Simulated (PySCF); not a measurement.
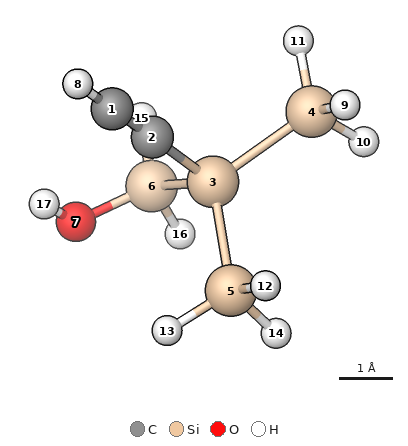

**Figure 1.** The input geometry (ball-and-stick view, seen at a tilt; atoms are numbered from 1 in the order of the input).

C2H10OSi4: excited-state calculation

System: C2H10OSi4, SMILES C#C[Si]([SiH3])([SiH3])[SiH2]O.
Method: TDDFT wB97X-D/def2-SVPD, vertical, gas phase, core orbitals frozen in the response (PySCF 2.14.0).

The geometry comes from this level: GFN2-xTB. It belongs to a series of runs on one base structure; here: constitutional isomer.

**What the program printed**
```
coarse grid: 15960 points
cycle   1  E = -1314.5538929659  dE =  3.243e-01  |g| = 7.262e-01  |ddm| = 7.111e+00
cycle   2  E = -1314.5282959925  dE =  2.560e-02  |g| = 8.658e-01  |ddm| = 1.978e+00
cycle   3  E = -1314.6718911684  dE = -1.436e-01  |g| = 6.937e-02  |ddm| = 9.013e-01
cycle   4  E = -1314.6730576234  dE = -1.166e-03  |g| = 2.795e-02  |ddm| = 2.693e-01
cycle   5  E = -1314.6732972717  dE = -2.396e-04  |g| = 8.593e-03  |ddm| = 9.483e-02
cycle   6  E = -1314.6733148693  dE = -1.760e-05  |g| = 4.613e-03  |ddm| = 2.689e-02
cycle   7  E = -1314.6733208983  dE = -6.029e-06  |g| = 7.661e-04  |ddm| = 1.134e-02
final grid: 135048 points
cycle   8  E = -1314.8552220272  dE = -7.348e-05  |g| = 3.124e-03  |ddm| = 1.375e-01
cycle   9  E = -1314.8552240697  dE = -2.043e-06  |g| = 2.057e-03  |ddm| = 1.692e-02
cycle  10  E = -1314.8552249106  dE = -8.409e-07  |g| = 8.768e-04  |ddm| = 3.772e-03
cycle  11  E = -1314.8552250837  dE = -1.731e-07  |g| = 3.011e-04  |ddm| = 1.967e-03
cycle  12  E = -1314.8552251106  dE = -2.687e-08  |g| = 9.049e-05  |ddm| = 8.332e-04
cycle  13  E = -1314.8552251129  dE = -2.337e-09  |g| = 3.449e-05  |ddm| = 2.098e-04
cycle  14  E = -1314.8552251133  dE = -3.724e-10  |g| = 7.347e-06  |ddm| = 7.783e-05
```

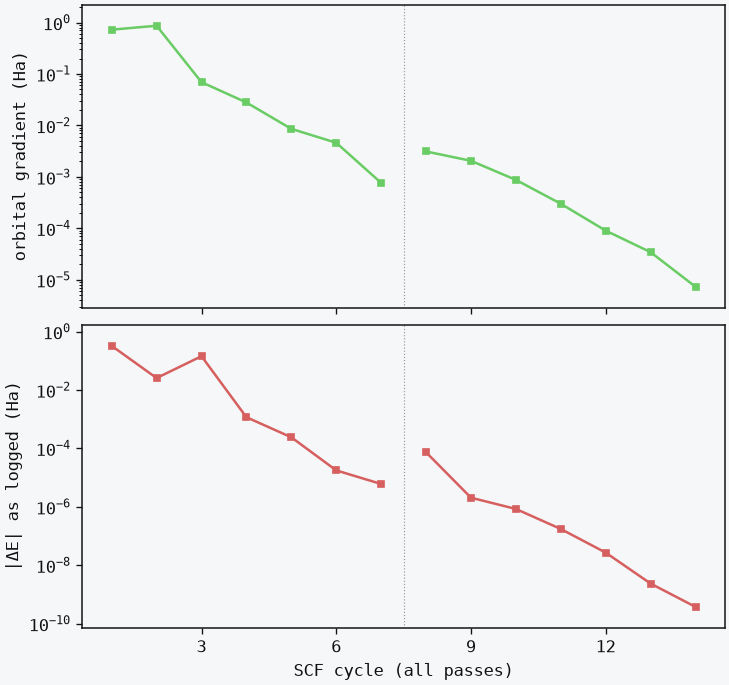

**Figure 2.** Convergence of the self-consistent field: orbital gradient and size of the energy change against the SCF cycle. The dotted line marks the change from a coarse to the final integration grid. The first 7 cycles use a coarse grid, the final grid takes over at cycle 8, and the field converges after 14 cycles in all.

```
converged SCF energy = -1314.8552251133

Static polarisability (au): isotropic 142.386, principal 139.971 141.813 145.374

Singlet excitations
state   eV       nm        f      main configurations
  1   5.7889    214.2   0.01099   H->L 0.79
  2   5.9100    209.8   0.00502   H-1->L 0.22, H-1->L+3 0.14, H->L+1 0.14
  3   6.0965    203.4   0.02538   H->L+1 0.19, H-1->L+3 0.16, H-1->L 0.13
  4   6.2451    198.5   0.01996   H-1->L+1 0.15, H->L+4 0.13, H-1->L+4 0.13
  5   6.3129    196.4   0.03230   H->L+1 0.45, H->L+3 0.24
  6   6.4130    193.3   0.04640   H-1->L 0.33, H-1->L+3 0.21, H-1->L+2 0.15
  7   6.6348    186.9   0.03611   H->L+2 0.39, H-1->L+1 0.28, H->L+4 0.10
  8   6.8292    181.6   0.07289   H-1->L+2 0.43, H-1->L+4 0.20

Triplet excitations (Tamm-Dancoff, eV): 5.0007 5.3100 5.4729
```

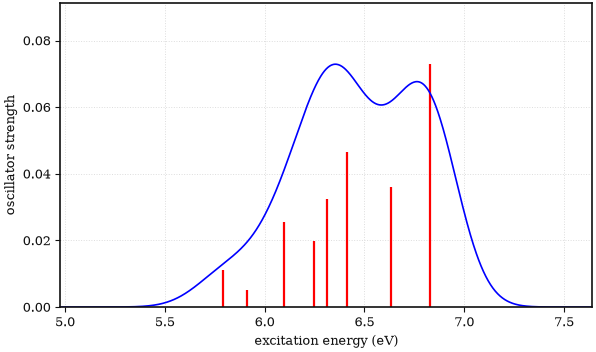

**Figure 3.** Computed excitations as sticks (degenerate states added up, dark ones marked on the axis), with a Gaussian envelope of 0.35 eV full width at half maximum, scaled to the tallest. Of the 8 states the lowest lies at 5.79 eV (f = 0.011); the strongest line is at 6.83 eV, or 182 nm (f = 0.073).

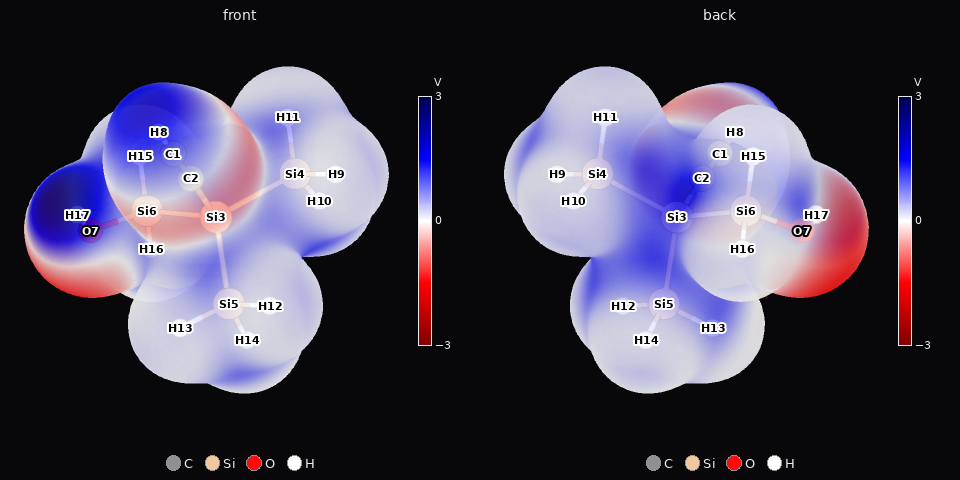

**Figure 4.** The molecular electrostatic potential painted on the density surface at 0.002 e/bohr³, seen at a tilt and from behind; red is negative and blue positive.

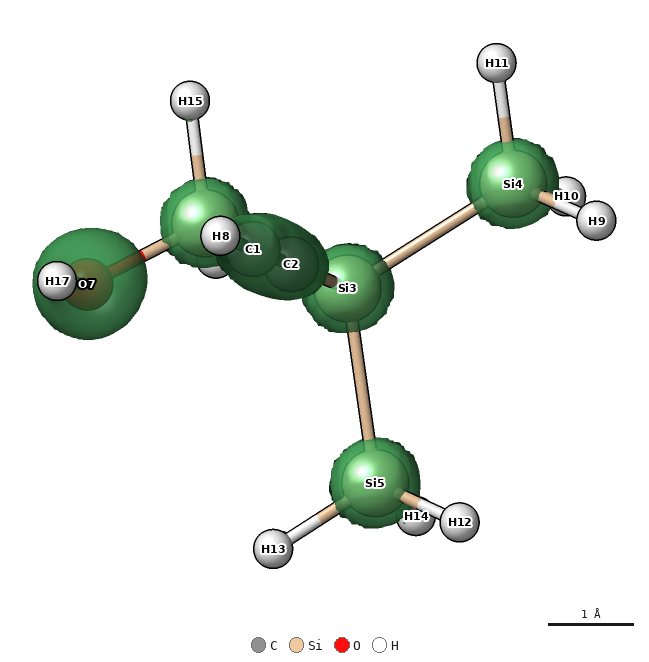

**Figure 5.** Isosurface of the total electron density at 1.5 e/Å³ (green), seen at a tilt. At this value the surface falls into 14 separate pieces. It is pinched off along the Si–O (1.63 Å), C–Si (1.87 Å) and Si–Si (2.33 Å) contacts. On the grid the lowest density along these lines, outside the cores, is 2.7 e/Å³ (C–C, 1.20 Å), 0.97 e/Å³ (Si–O, 1.63 Å), 0.72 e/Å³ (C–Si, 1.87 Å) and 0.63 e/Å³ (Si–Si, 2.33 Å).

The run was set up as follows.

**Input**
```
{"job": {"kind": "uv", "xc": "wB97X-D", "basis": "def2-SVPD", "nstates": 8, "ntriplets": 3}, "charge": 0, "multiplicity": 1}
C      2.784012     0.288096     0.959408
C      1.664167     0.069359     0.572994
Si    -0.078591    -0.228567    -0.028069
Si     0.011952    -2.271589    -1.145583
Si    -1.343248    -0.274249     1.939418
Si    -0.531432     1.598008    -1.407177
O     -0.241665     2.976979    -0.587827
H      3.765060     0.463391     1.300087
H      0.420231    -3.372610    -0.271948
H     -1.314322    -2.620651    -1.665785
H      0.926120    -2.279543    -2.289270
H     -0.973010    -1.380979     2.825697
H     -1.244783     0.950969     2.736517
H     -2.764774    -0.451163     1.621767
H      0.251884     1.604427    -2.650279
H     -1.942080     1.784215    -1.732166
H      0.603482     3.155937    -0.187693
```

The first line tells a small driver script what to run in PySCF; the rest is the geometry in Å.

Launched with:
```bash
OMP_NUM_THREADS=1 python <driver script> task.json out
```

**Results in brief**

- outcome: converged
- total energy: −1314.855225 hartree
- HOMO: −9.34 eV
- LUMO: 0.82 eV
- dipole moment: 1.42 D
- mean polarisability: 142.39 a.u.
- lowest singlet excitation: 5.79 eV
- hardware: 1 CPU thread, shared host
- wall time: 2.2 min
- peak memory: 1 GiB

Hardware used: one thread of Arm Neoverse N1. The machine was shared with other jobs.
